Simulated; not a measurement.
**What a change does: single-point calculation on CH3GaN**

System: CH3GaN, charge −1.
Method of run A: RKS r2SCAN-D4/def2-TZVPD.

The geometry comes from this level: PBE-D4/def2-TZVPD. Text and figures count atoms from 1; the logs count them from 0 in places.

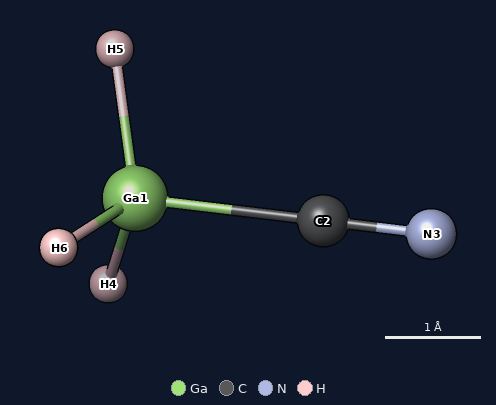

Fig. 1: The structure (ball-and-stick view, seen at a tilt; atoms are numbered from 1 in the order of the input). Sticks mark near contacts. Bond lengths as drawn: C–Ga 2.04 Å, C–N 1.17 Å and Ga–H 1.61 Å.

The input, run A:
```yaml
crystal:
  periodic: [false, false, false]
  atoms:
    - {symbol: Ga, position_ang: [-0.012354, -0.009875, -0.652085]}
    - {symbol: C, position_ang: [0.024322, 0.021097, 1.389446]}
    - {symbol: N, position_ang: [0.048523, 0.038837, 2.559961]}
    - {symbol: H, position_ang: [1.526530, -0.009900, -1.126077]}
    - {symbol: H, position_ang: [-0.799794, 1.319389, -1.105846]}
    - {symbol: H, position_ang: [-0.787228, -1.359538, -1.065400]}
basis:
  gaussian: {orbitals: def2-TZVPD, initial_orbitals: start.molden}
total_charge: -1
hamiltonian: {xc: r2scan, dispersion: d4}
scf: {omitted_lower_state_checks: [starts]}
output: {orbitals: {seedname: orbitals}}
```

Launched with:
```bash
dft run in.yaml --threads 4 --pin off --events-out ev --progress --plain --max-ram 3916MiB
```

Hardware: 4 threads of Arm Neoverse V1, 23 GiB of memory available, shared host.

Output (run A):
```
Functional definition: r2SCAN
  parameter k0 = 0.174
  parameter k1 = 0.065
  parameter a1 = 4.9479
  exchange = r2scan_x(k0 = k0, k1 = k1, a1 = a1)
  correlation = r2scan_c
these checks for a lower state are left out or cut short: starts
882 factors; their error is unknown
mean field evaluation 1: about -54954.1939 eV, gradient 6.0e0 eV
mean field evaluation 2: about -54954.2269 eV, gradient 5.1e-2 eV
mean field evaluation 4: about -54954.2063 eV, gradient 5.7e-5 eV
mean field -54954.20625031 eV, -2019.5298304001 hartree, gradient 1.9e-5 eV, S^2 0.000000; 0 other end points of the search recorded, 0 dependent functions left out
reference -54954.20626596 eV, -2019.5298309752 hartree; 24, 24 occupied and 131, 131 virtual orbitals, 882 factors
Total energy: -54954.23544554 eV, -2019.5309033049 hartree
Checks for a lower state left out: starts
```

For run B the input was changed thus:
```diff
+magnetization: {spin_polarized: true, initial_magnetization: 2}
```

How does run B compare with run A?

With the same method and basis, run B lies 132.9 kcal/mol higher. The HOMO goes from −2.23 to 2.00 eV. The LUMO goes from 4.19 to −3.70 eV. Where the LUMO lies below the HOMO, the two belong to different spins, or the levels aren't filled from the bottom.

Output (run B):
```
Functional definition: r2SCAN
  parameter k0 = 0.174
  parameter k1 = 0.065
  parameter a1 = 4.9479
  exchange = r2scan_x(k0 = k0, k1 = k1, a1 = a1)
  correlation = r2scan_c
these checks for a lower state are left out or cut short: starts
882 factors; their error is unknown
mean field evaluation 1: about -54948.4116 eV, gradient 4.3e0 eV
mean field evaluation 2: about -54948.4636 eV, gradient 1.4e-1 eV
mean field evaluation 4: about -54948.4434 eV, gradient 6.8e-2 eV
mean field evaluation 8: about -54948.4434 eV, gradient 2.6e-5 eV
mean field evaluation 16: about -54948.4434 eV, gradient 2.3e-6 eV
mean field -54948.44338208 eV, -2019.3180488989 hartree, gradient 4.7e-6 eV, S^2 2.012263; 0 other end points of the search recorded, 0 dependent functions left out
reference -54948.44341011 eV, -2019.3180499288 hartree; 25, 23 occupied and 130, 132 virtual orbitals, 882 factors
Total energy: -54948.47258969 eV, -2019.3191222585 hartree
Checks for a lower state left out: starts
```

The two runs side by side:

| quantity | run A | run B |
| --- | --- | --- |
| outcome | converged | converged |
| total energy (hartree) | −2019.530903 | −2019.319122 |
| HOMO (eV) | −2.23 | 2.00 |
| LUMO (eV) | 4.19 | −3.70 |
| basis functions | 155 | 155 |
| ⟨S²⟩ | – | 2.012 |
| wall time (shared host) | 1.8 s | 10 s |

For run B: The highest filled orbital lies above zero: either the extra electron isn't bound at this level, or the self-interaction error of the functional lifts the level.
